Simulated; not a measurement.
# How bonds meet in 71SiO₂–17CaO–12Al₂O₃ (mol %) glass

A 71SiO₂–17CaO–12Al₂O₃ (mol %) glass at 2.72 g/cm³. The cell comes from a melt at 4000 K, run with the pair potential of Pedone and co-workers (2006) and cooled to 300 K at 500 K/ps; the structure is a snapshot at 300 K.

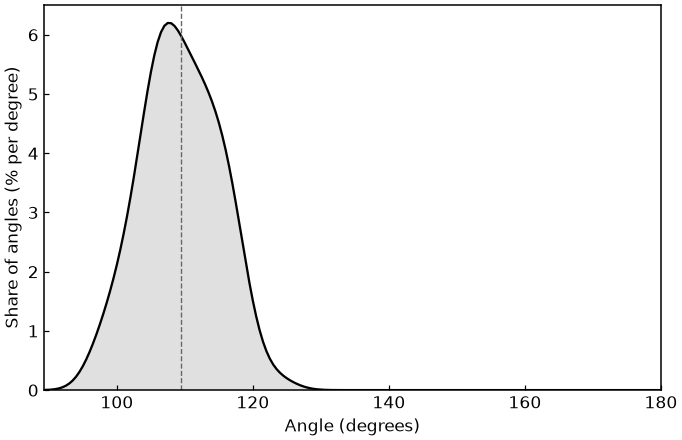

The O–Si–O angles average 109.3° with a standard deviation of 5.6°; every Si atom has four neighbours, and a regular tetrahedron has 109.5° (dashed). The curve is smoothed by 2.5°.

Unless a measurement is named, the values are calculated.

The run (SCF, LDA, Ca4Al6Si17O47, 74 atoms, k-mesh 1×1×1, cutoff 420 eV) took 5.2 s on 4 threads of Intel Xeon Platinum 8488C (Sapphire Rapids), shared host.
